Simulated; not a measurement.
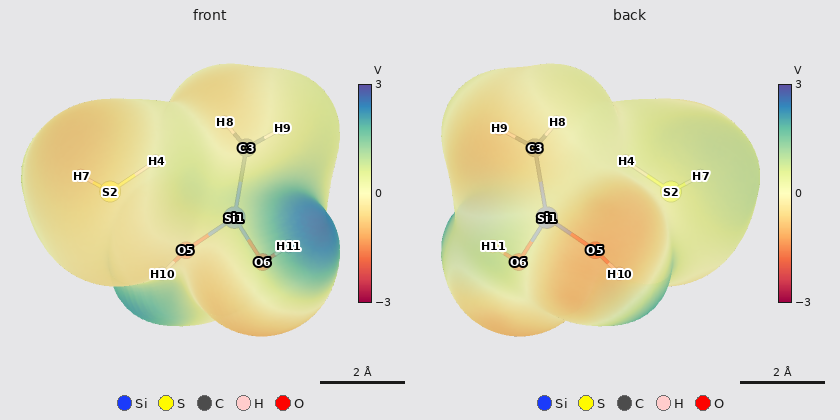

CH₄O₂Si···H₂S. The electrostatic potential painted on the density surface at 0.001 e/bohr³, seen from the front and from behind; red is negative and blue positive.

All numbers below come from RKS B3LYP-D4/6-31G* in the program.

Input

```
crystal:
  periodic: [false, false, false]
  atoms:
    - { symbol: Si, position_ang: [-0.843711, -0.474523, 0.011441] }
    - { symbol: S, position_ang: [1.735553, 1.752588, 0.621788] }
    - { symbol: C, position_ang: [0.321538, -1.230078, -0.969081] }
    - { symbol: H, position_ang: [1.559434, 0.54825, -0.000567] }
    - { symbol: O, position_ang: [-1.659666, 0.882603, -0.406435] }
    - { symbol: O, position_ang: [-1.183101, -0.80404, 1.586926] }
    - { symbol: H, position_ang: [1.410145, 2.45694, -0.486669] }
    - { symbol: H, position_ang: [0.462677, -0.905745, -1.994817] }
    - { symbol: H, position_ang: [0.7474, -2.192352, -0.709429] }
    - { symbol: H, position_ang: [-1.907484, 1.453743, 0.337384] }
    - { symbol: H, position_ang: [-0.642883, -1.487486, 2.009459] }
basis:
  gaussian: { orbitals: "6-31G*" }
hamiltonian:
  xc: b3lyp
  dispersion: d4
relax:
  f_tol: 0.03
  max_steps: 50
output:
  orbitals: {}
```

Run with:

```sh
dft run input.yaml --threads 2 --pin off --max-ram 3072MiB --backend cpu --events-out ev --progress --plain --runs-dir out
```

The fields are those of the run's last geometry, not of the input's.

> Which sites attract a positive test charge, and which a negative one?

A positive charge is drawn to the negative regions and a negative charge to the positive ones. The most negative region (about −1.1 V, or −25 kcal/mol for a unit charge) lies over O5, the most positive (about +2.5 V, or +58 kcal/mol for a unit charge) over H11. O5 is a likely acceptor of a hydrogen bond.

Cost: the B3LYP-D4/6-31G* relaxation behind this (11 atoms in its input) needed 36 s (wall time) on 2 threads of Intel Xeon Platinum 8488C (Sapphire Rapids), with a peak memory of 0.22 GiB. The host was shared with other jobs. The program was a development build.
